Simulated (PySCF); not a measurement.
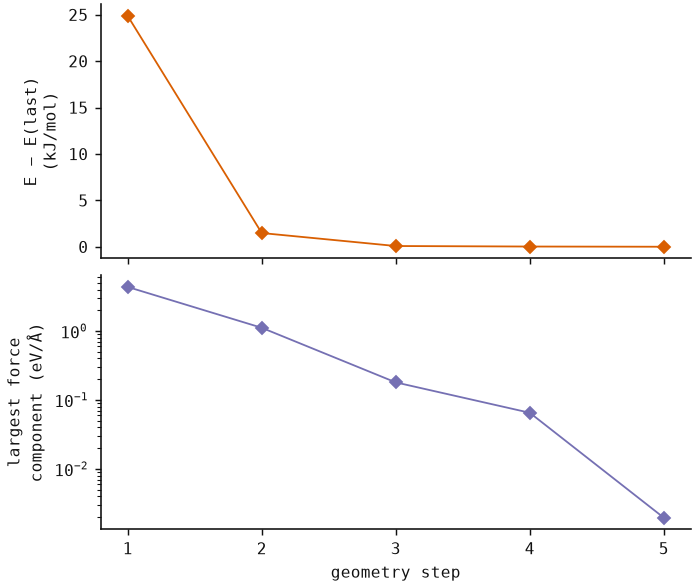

History of a geometry optimisation. The start has point group C2v, which is kept. A held symmetry can leave a saddle point.

System: SO2 molecule.
Method: PySCF 2.14.0, RKS-based TPSS, S def2-TZVP, O def2-TZVP; non-relativistic Hamiltonian; density fitting.

### How did the optimisation end?

The optimisation met its thresholds at geometry 5, counting the start as the first. The energy fell by about 25 kJ/mol from the first step to the last. The largest force component goes from about 4.4 eV/Å at the start to 2 × 10⁻³ eV/Å at the end.

Time and hardware: the PySCF run behind this (3 atoms in its input) needed 3.5 s on 4 threads (processor not recorded).
